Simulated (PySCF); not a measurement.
## A study: C$_{2}$H$_{6}$Be, SMILES `C[Be]C`

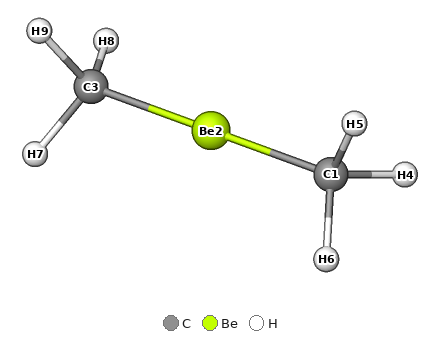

The molecule, with its atoms numbered as below. No frequency check shows the geometry to be a minimum.

Geometry (Å), atoms numbered from 1:

```
C1       1.7249   -0.0002    0.0000
Be2      0.0000    0.0008    0.0000
C3      -1.7250   -0.0002    0.0000
H4       2.1701    0.7579    0.6455
H5       2.1701   -0.9381    0.3336
H6       2.1701    0.1801   -0.9792
H7      -2.1701    0.4684   -0.8785
H8      -2.1701    0.5265    0.8449
H9      -2.1701   -0.9950    0.0336
```

### 1. Bonding charge

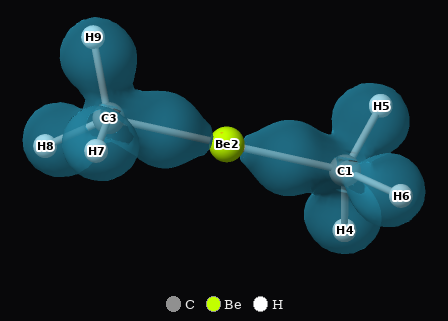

Deformation density (molecule less spherical, spin-averaged free atoms at the same positions), surfaces at ±0.14 e/Å³; light blue: gain, orange: loss.

PySCF calculation, B3LYP/def2-SVPD, gas phase; geometry: GFN2-xTB.

Q: Describe the bonding that the map shows.

A: C1–H5, C3–H9, C3–H8, C1–H6 and 2 more like them: +0.59 e/Å³ at the bond critical point (bond length 1.09 Å). C1–Be2 and Be2–C3: +0.27 e/Å³ at the bond critical point (bond length 1.73 Å). In all, 1.9 electrons gather in the regions of gain relative to the promolecule.

### 2. Bond critical points

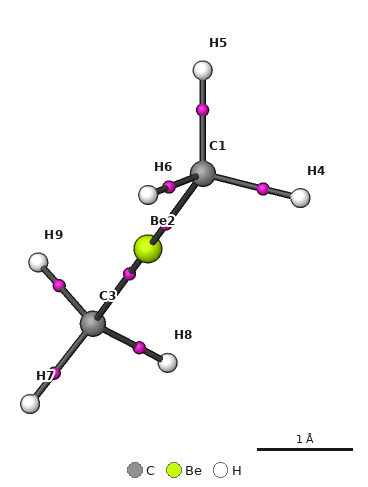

Molecular graph of the electron density (QTAIM): bond paths, bond critical points (magenta), ring points (cyan, if any); weak paths are dashed.

Q: How many critical points of each kind are there, and does the count close?

A: 9 nuclei, 8 bond, 0 ring and 0 cage critical points: 9 − 8 + 0 − 0 = 1, as the Poincaré–Hopf relation requires.

Q: Give the properties at the bond critical points.

A:
| bond | length (Å) | ρ (a.u.) | ∇²ρ (a.u.) | ε | H (a.u.) |
| --- | --- | --- | --- | --- | --- |
| C1–H5 (6 alike) | 1.090 | 0.266 | −0.91 | 0.04 | −0.282 |
| C1–Be2 (2 alike) | 1.725 | 0.095 | +0.23 | 0.00 | −0.038 |

Q: What kind of interaction is C1–Be2?

A: Polar or intermediate (positive Laplacian, negative energy density H): ρ = 0.095, ∇²ρ = +0.23, H = −0.038 a.u.

### 3. Electrostatic potential

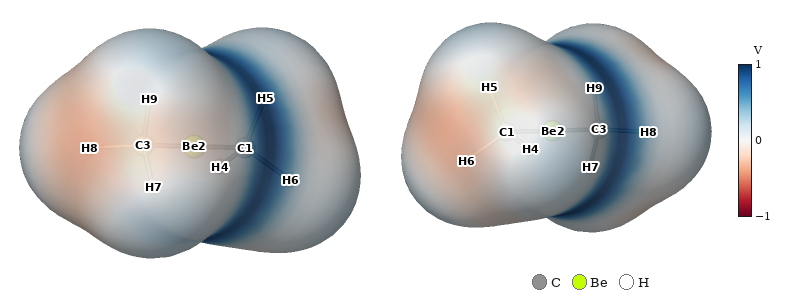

Electrostatic potential on the surface of electron density 0.001 a.u. (back view left, front view right).

Q: Where are the extremes of the potential on the surface?

A: Highest: 0.98 V, 1.8 Å from Be2, and at like points elsewhere. Further maxima include 0.23 V, 1.4 Å from H4, and at like points elsewhere. Lowest: −0.36 V, near H6 (1.84 Å), H5 (1.84 Å) and H4 (2.05 Å), over C1 (2.1 Å), and at like points elsewhere. The surface is sampled at points, so like sites can differ by a few per cent and only the strongest of them is named.

Q: What volume does the surface enclose, and what is the dipole moment?

A: About 90 Å³; the dipole moment is 0.0 D.

### 4. In an electric field

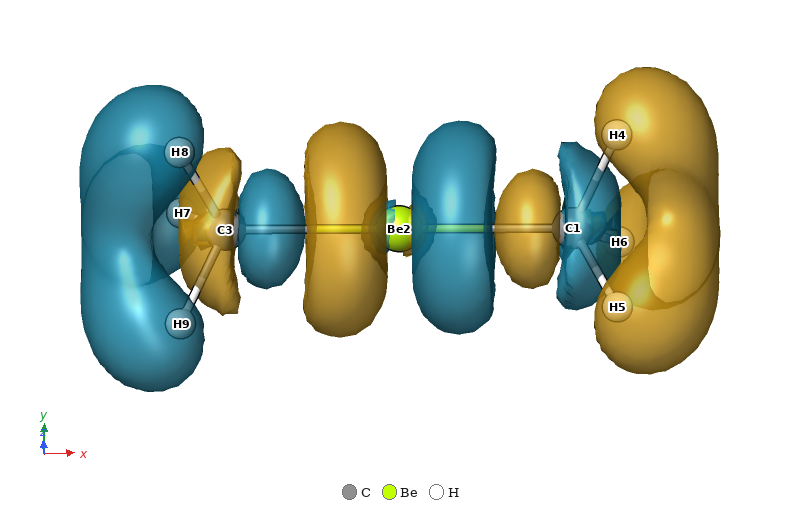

Change of the electron density in a uniform field of 0.21 V/Å, surfaces at ±0.0015 e/Å³ (yellow: gain, teal: loss).

Method: B3LYP/def2-SVPD; geometry: GFN2-xTB; program: PySCF.

The field was applied in both directions; the picture shows the one opposite to the script's first.

Q: Along which Cartesian direction does the field point?

A: Along −x: electrons gather on the +x side, against the field.

Q: What dipole is induced, and what polarisability does it imply?

A: The induced dipole is 0.52 D (along the field); α along this axis, from the fields in both directions, is 51 bohr³ (7.6 Å³).

### 5. Removing or adding an electron

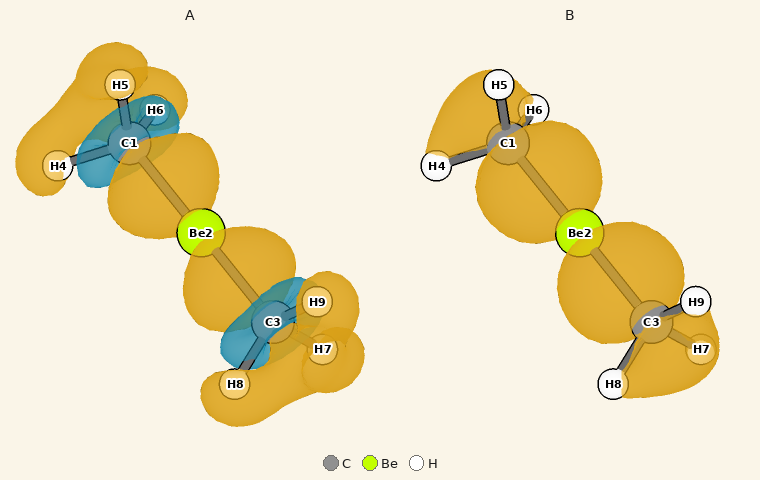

The Fukui function f⁻ from two separate SCF calculations and the density of the HOMO, at ±0.03 e/Å³ (yellow positive, teal negative).

Computed with PySCF, B3LYP/def2-SVPD, geometry: GFN2-xTB.

Q: Which panel is which, and how good is the frozen-orbital picture?

A: A is f⁻ (it has negative regions), B the HOMO density. The HOMO lies on C1 and C3 (31 % each) and Be2 (20 %); f⁻ (Hirshfeld-condensed) is largest on Be2 (0.18) and C1 and C3 (0.18 each); the vertical ionisation energy is 10.55 eV. Relaxation shifts 28 % of the electron between atoms. The orbital energy is −8.01 eV.

Run times: 3 timed runs behind this (inputs of 9 atoms) needed 8.3 s to 1.9 min of wall time each, on one thread of Intel Xeon Platinum 8259CL (Skylake/Cascade Lake). The hosts were shared with other jobs, which can slow a run.
